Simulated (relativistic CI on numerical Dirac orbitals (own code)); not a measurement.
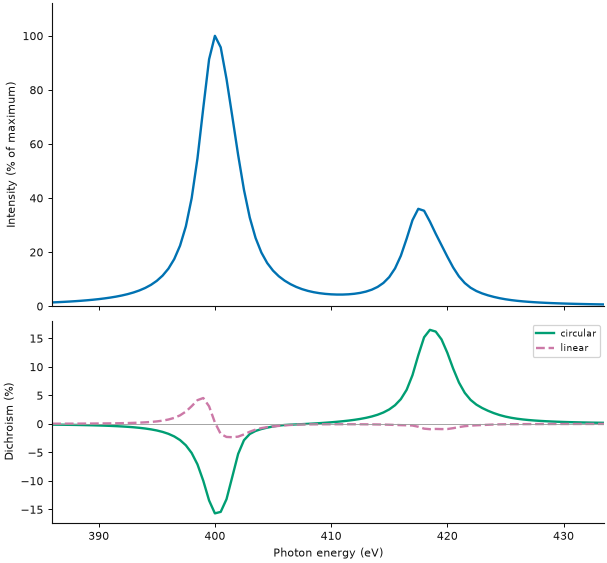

Computed core-level spectrum (absorption) of an ion of charge +3 in a field of D3d symmetry with 10Dq = 13,000, Dσ = 580, Dτ = 330 cm⁻¹. Multiplet model: relativistic Dirac–Coulomb–Breit theory, one configuration a step, Slater integrals scaled by 0.8, 300 K, Voigt broadening (Lorentzian 3 eV, Gaussian 0.4 eV full widths), computed with a radial Dirac CI code. Dichroism is for the ground state at zero temperature, magnetised by an exchange field of 10 meV on Sz (linear: z less the mean of x and y).

**Identify the element and the shell or line.**

M₂,₃ X-ray absorption of Mo³⁺, initial configuration [Kr] 4d³. The main maxima lie at 400.1 eV (100) and 417.7 eV (36), heights in % of the largest; the centroid is at 405.0 eV. The lower edge holds 0.73 of the intensity (branching ratio, edges parted at 412 eV), and the core spin-orbit splitting of the orbitals is 17.9 eV. The ground state has S = 1.50. The circular dichroism (Δm = −1 less Δm = +1) is largest at 418.5 eV, 16 % of the isotropic maximum; its integrals over the lower and upper edge are −0.031 and 0.041 of the sum over the three polarisations. The magnetised ground state has ⟨Lz⟩ = 0.24 and ⟨Sz⟩ = −1.49.

Caveat: free-ion energies, so absolute edge positions are off by a few eV from solids.
